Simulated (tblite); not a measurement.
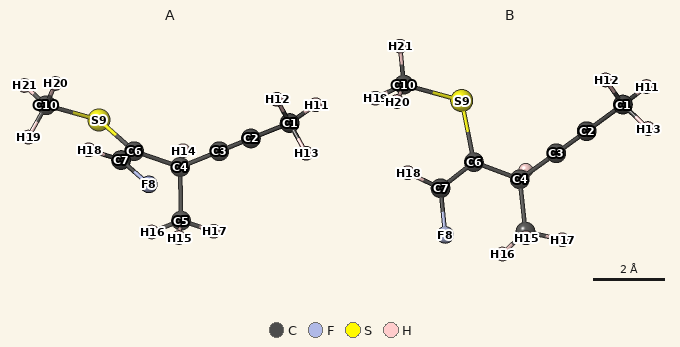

Two geometries of C8H11FS, drawn at one scale. One is the start of a relaxation, the other its converged end. A ball-and-stick model, seen at a tilt.

Method: GFN2-xTB geometry optimisation, gas phase (tblite 0.8.0). 

Which one is relaxed?

Structure A is the relaxed one. After 216 geometry steps the energy has fallen by 0.661 eV. F8 moves most after the best rigid fit: 2.38 Å. By element the largest moves are F 2.38 Å, H 2.00 Å, C 1.27 Å, S 1.16 Å. Among the contacts that change: C4–C6 1.462 → 1.514 Å, C6–S9 1.802 → 1.759 Å, C1–H13 1.132 → 1.090 Å, C10–H19 1.119 → 1.086 Å. Bond angles that change, for instance: H15–C5–H16 116.7° → 109.2°, C6–S9–C10 112.0° → 104.9°, S9–C10–H21 112.4° → 105.7°. Among other motions, groups turn about C4–C6 by about 65°. The run took 2.1 s on 1 thread of Arm Neoverse V1, with other jobs on the host.
